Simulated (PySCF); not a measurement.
**Single-point calculation, with input and output: LuH₂ (charge +1)**

LuH₂, charge +1, computed with RKS-based PBE0, Lu def2-TZVP with ECP28, H def2-TZVP; non-relativistic Hamiltonian with a scalar-relativistic core potential; density fitting (PySCF 2.14.0).

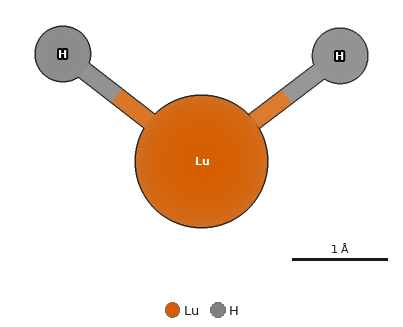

*The structure as given in the input (ball-and-stick view, seen on its broad side). Sticks mark near contacts.*

Bond lengths as drawn: H–Lu 1.85 Å.

## The input
```python
from pyscf import gto, scf, dft
mol = gto.M(atom='''
Lu    -0.012830     0.000000     0.000000
H      1.113510     1.463360     0.000000
H      1.113510    -1.463360    -0.000000''',
    basis={'Lu': 'def2-TZVP', 'H': 'def2-TZVP'},
    ecp={'Lu': 'def2-TZVP'},
    charge=1, spin=0)
mf = dft.RKS(mol, xc='PBE0')
mf.grids.atom_grid = (50, 194)
aux = {'Lu': 'def2-universal-JKFIT', 'H': 'def2-universal-JKFIT'}
mf = mf.density_fit(auxbasis=aux)
mf.conv_tol = 1e-08
mf.diis_space = 10
mf.max_cycle = 60
mf.verbose = 4
# dm0: spherical densities of the free atoms in this basis, scaled to the electron count
mf.kernel(dm0)
```

The script is an equivalent of the set-up of the self-consistent field. The run itself was carried out by a driver, which started from the orbitals of the step before it where there was one and computed the further properties.

Launched with:
```bash
OMP_NUM_THREADS=2 python axn.py task.json out
```

## What the program printed
```
init E= -1232.31603841265
  HOMO = -0.672930752756663  LUMO = -0.561430045845637  gap/eV = 3.03409
cycle= 1 E= -1235.28790299475  delta_E= -2.97  |g|= 6.88  |ddm|= 2.98
  HOMO = -0.100059372450099  LUMO = -0.0492554312991693  gap/eV = 1.38245
cycle= 2 E= -1117.00279024348  delta_E=  118  |g|= 33.1  |ddm|= 6.85
  HOMO = -0.735588750116801  LUMO = -0.648390305622853  gap/eV = 2.37279
cycle= 3 E= -1235.34969379914  delta_E= -118  |g|= 4.78  |ddm|=  6.8
  HOMO = -0.42960438454076  LUMO = -0.208756158278565  gap/eV = 6.00959
cycle= 4 E= -1236.74747746292  delta_E= -1.4  |g|= 1.07  |ddm|= 2.68
  HOMO = -0.414323421020537  LUMO = -0.305851643765347  gap/eV = 2.95167
cycle= 5 E= -1236.95941908071  delta_E= -0.212  |g|= 0.628  |ddm|= 1.62
  HOMO = -0.471942718108309  LUMO = -0.298076619706478  gap/eV = 4.73114
cycle= 6 E= -1237.02389749092  delta_E= -0.0645  |g|= 0.142  |ddm|= 0.452
  HOMO = -0.481979047039939  LUMO = -0.298353763935278  gap/eV = 4.99670
cycle= 7 E= -1237.02606725099  delta_E= -0.00217  |g|= 0.0105  |ddm|= 0.0729
  HOMO = -0.4802209235066  LUMO = -0.299499657237167  gap/eV = 4.91768
cycle= 8 E= -1237.0261186317  delta_E= -5.14e-05  |g|= 0.00649  |ddm|= 0.0398
  HOMO = -0.480722653786437  LUMO = -0.299267795978828  gap/eV = 4.93764
cycle= 9 E= -1237.02612566477  delta_E= -7.03e-06  |g|= 0.00067  |ddm|= 0.00505
  HOMO = -0.480871854313783  LUMO = -0.29936893631616  gap/eV = 4.93895
cycle= 10 E= -1237.0261259431  delta_E= -2.78e-07  |g|= 9.81e-05  |ddm|= 0.00264
  HOMO = -0.480863150092894  LUMO = -0.299373794590661  gap/eV = 4.93858
cycle= 11 E= -1237.02612594608  delta_E= -2.97e-09  |g|= 2.53e-05  |ddm|= 0.000238
  HOMO = -0.480865154321922  LUMO = -0.299370531749425  gap/eV = 4.93872
```

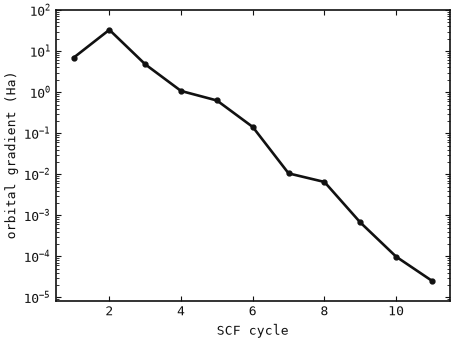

*Convergence of the self-consistent field: orbital gradient against the SCF cycle.*

The residual comes down, with one marked jump up, by a factor of about 5, at step 2.

```
Extra cycle  E= -1237.02612594625  delta_E= -1.7e-10  |g|= 1.73e-05  |ddm|= 4.37e-05
converged SCF energy = -1237.02612594625
```

## Results in brief

```tsv
quantity	value
outcome	converged
SCF energy	−1237.026126 hartree
hardware	2 threads of Arm Neoverse V1, 24 GiB of memory available, shared host
wall time	13 s (CPU time 22 s)
peak memory	0.34 GiB
```
